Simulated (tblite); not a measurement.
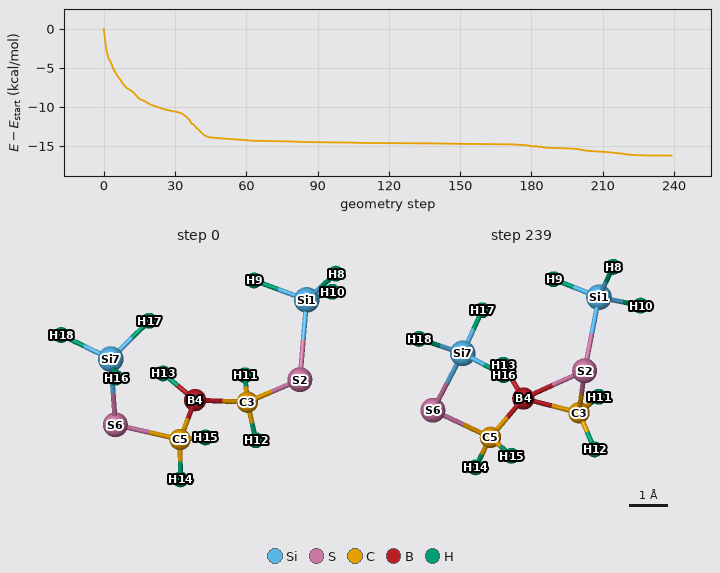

First and last geometry of a relaxation of C$_{2}$H$_{11}$BS$_{2}$Si$_{2}$, with the history of the run. Style: ball-and-stick. Shown from a free direction.

Method: GFN2-xTB geometry optimisation, gas phase (tblite). 

Q: Read the history and describe the run.

A: It converged. The largest move after the best rigid fit is that of H16, 1.86 Å. By element the largest moves are H 1.86 Å, S 1.27 Å, Si 0.84 Å, C 0.54 Å, B 0.20 Å. Some distances before and after: S2–B4 2.823 → 2.084 Å, Si7–H16 1.495 → 1.459 Å, Si1–H8 1.488 → 1.453 Å, C3–B4 1.594 → 1.560 Å. Among the angles between lasting bonds that change: S2–C3–B4 111.7° → 75.0°, B4–C3–H11 108.3° → 122.9°, C5–S6–Si7 112.8° → 102.8°. Among other motions, torsion angles change about S6–Si7 by about 40°, Si1–S2 by about 30°, B4–C5 by about 25°. The energy falls by 16.2 kcal/mol in 239 geometry steps.

The GFN2-xTB geometry optimisation behind this (18 atoms in its input) took 4 s on one thread of Arm Neoverse N1, with a peak memory of 0.18 GiB. The host was shared with other jobs.
